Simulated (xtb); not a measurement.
**Single-point calculation, with input and output: C2H6AlN**

System: C2H6AlN, SMILES C#[C][AlH2-][NH3+].
Method: GFN1-xTB (xtb 6.7.1).

The run did not end well. The geometry comes from this level: GFN2-xTB.

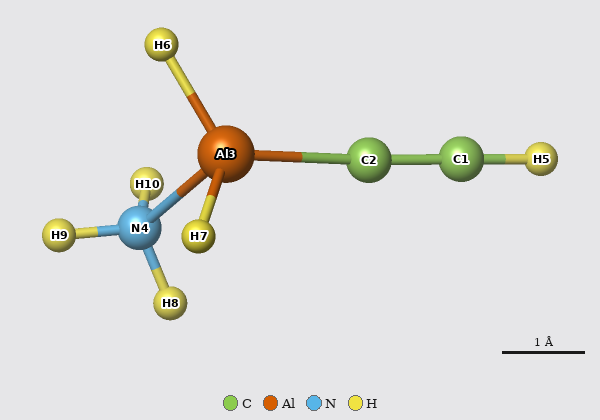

*The structure (ball-and-stick view, seen at an oblique angle; atoms are numbered from 1 in the order of the input). Sticks mark near contacts.*

What the run reported

- outcome: not converged
- electrons treated: 22
- basis functions: 34
- HOMO: −11.27 eV
- LUMO: −5.31 eV
- hardware: 1 thread of Intel Xeon @ 2.50GHz (Skylake/Cascade Lake), 189 GiB of memory available, shared host
- peak memory: 0.071 GiB

Settings chosen away from the usual ones: method = gfn1-xtb; task = energy; x = {"max_iter": 3}. The run did not converge. Its last values are not results.

Input file (coord)
```
$coord
     -0.313581153120      1.150144011231     -4.918541362653  c
     -0.196455927916      1.199239095949     -2.631141272361  c
     -0.001927520647      1.716627211610      1.042429622127  al
      0.182471954594     -2.037521604833      2.038447570634  n
     -0.421956946368      1.051443615742     -6.910350492532  h
     -2.440165550207      2.418225829900      2.563715844235  h
      2.548257884535      2.587639776973      2.266348541264  h
      1.719612978887     -2.839672550214      1.208120808735  h
      0.309631625520     -2.295922755114      3.938019168369  h
     -1.385906242539     -2.950202631243      1.402951572183  h
$end
```

File xcontrol
```
$scc
   maxiterations=3
$end
```

Run as:
```bash
xtb --input xcontrol --gfn 1 -- coord > run.log 2> xtb.err
```

Output
```
* xtb version 6.7.1
   ID    Z sym.   atoms
    1    6 c      1, 2
    2   13 al     3
    3    7 n      4
    4    1 h      5-10

           -------------------------------------------------
          |                Calculation Setup                |
           -------------------------------------------------

          program call               : xtb --input xcontrol --gfn 1 -- coord
          coordinate file            : coord
          omp threads                :                     1

           -------------------------------------------------
          |                 G F N 1 - x T B                 |
           -------------------------------------------------

      * Hamiltonian:
        H0-scaling (s, p, d)           1.850000    2.250000    2.000000
        zeta-weighting                 0.000000
      * Dispersion:
        s8                             2.400000
        a1                             0.630000
        a2                             5.000000
        s9                             0.000000
      * Repulsion:
        kExp                           1.500000
        rExp                           1.000000
      * Coulomb:
        alpha                          2.000000
        third order                    atomic
        anisotropic                    false
      * Halogen bond correction:
        rad-scale                      1.300000
        damping                        0.440000

          ...................................................
          :                      SETUP                      :
          :.................................................:
          :  # basis functions                  34          :
          :  # atomic orbitals                  33          :
          :  # shells                           21          :
          :  # electrons                        22          :
          :  # halogen bonds                     0          :
          :  max. iterations                     3          :
          :  Hamiltonian                  GFN1-xTB          :
          :  restarted?                      false          :
          :  GBSA solvation                  false          :
          :  PC potential                    false          :
          :  electronic temp.          300.0000000     K    :
          :  accuracy                    1.0000000          :
          :  -> integral cutoff          0.2500000E+02      :
          :  -> integral neglect         0.1000000E-07      :
          :  -> SCF convergence          0.1000000E-05 Eh   :
          :  -> wf. convergence          0.2000000E-04 e    :
          :  Broyden damping             0.4000000          :
          :  net charge                          0          :
          :  unpaired electrons                  0          :
          ...................................................

 iter      E             dE          RMSdq      gap      omega  full diag
   1    -12.0487983 -0.120488E+02  0.716E+00    6.06       0.0  T
   2    -12.0980730 -0.492747E-01  0.420E+00    6.33       1.0  T
   3    -12.0998720 -0.179905E-02  0.835E-01    5.96       1.0  T

   *** convergence criteria cannot be satisfied within 3 iterations ***

         #    Occupation            Energy/Eh            Energy/eV
      -------------------------------------------------------------
         1        2.0000           -0.8167490             -22.2249
       ...           ...                  ...                  ...
         5        2.0000           -0.5446160             -14.8198
         6        2.0000           -0.5308279             -14.4446
         7        2.0000           -0.4759885             -12.9523
         8        2.0000           -0.4367361             -11.8842
         9        2.0000           -0.4321079             -11.7583
        10        2.0000           -0.4305660             -11.7163
        11        2.0000           -0.4140453             -11.2667 (HOMO)
        12                         -0.1950433              -5.3074 (LUMO)
        13                         -0.1850113              -5.0344
        14                         -0.1754473              -4.7742
        15                         -0.1335423              -3.6339
        16                         -0.1332660              -3.6264
       ...                                ...                  ...
        33                          1.2962451              35.2726
      -------------------------------------------------------------
                  HL-Gap            0.2190020 Eh            5.9593 eV
             Fermi-level           -0.3045443 Eh           -8.2871 eV

 SCC (total)                   0 d,  0 h,  0 min,  0.014 sec
 SCC setup                      ...        0 min,  0.000 sec (  1.048%)
 Dispersion                     ...        0 min,  0.000 sec (  0.389%)
 classical contributions        ...        0 min,  0.000 sec (  0.177%)
 integral evaluation            ...        0 min,  0.003 sec ( 25.034%)
 iterations                     ...        0 min,  0.002 sec ( 13.041%)
 molecular gradient             ...        0 min,  0.008 sec ( 58.000%)
 printout                       ...        0 min,  0.000 sec (  2.114%)

########################################################################
[ERROR] Program stopped due to fatal error
-3- Single point calculation terminated
-2- xtb_calculator_singlepoint: Electronic structure method terminated
-1- scf: Self consistent charge iterator did not converge
########################################################################
```

Standard error
```
ERROR STOP
Error termination. Backtrace:
abnormal termination of xtb
```

Timing: the xtb run behind this (10 atoms in its input) lasted 0.11 s of wall time on one thread of Intel Xeon at 2.5 GHz (Skylake/Cascade Lake). The machine was shared with other jobs.
